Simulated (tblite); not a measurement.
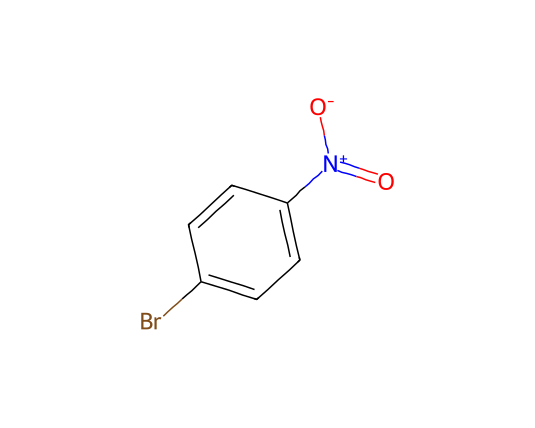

Figure made from data computed with tblite.

A structural formula.

Write the SMILES.

O=[N+]([O-])c1ccc(Br)cc1

What is the molecular formula?

C6H4BrNO2.

An optimisation with GFN2-xTB gave a structure of which point group?

C2v. Other conformers may differ.

Cost: the GFN2-xTB harmonic vibrations run behind this (14 atoms in its input) took 0.46 s of wall time on one thread of Arm Neoverse V2, with a peak memory of 0.18 GiB. The host was shared, so the time is rough.
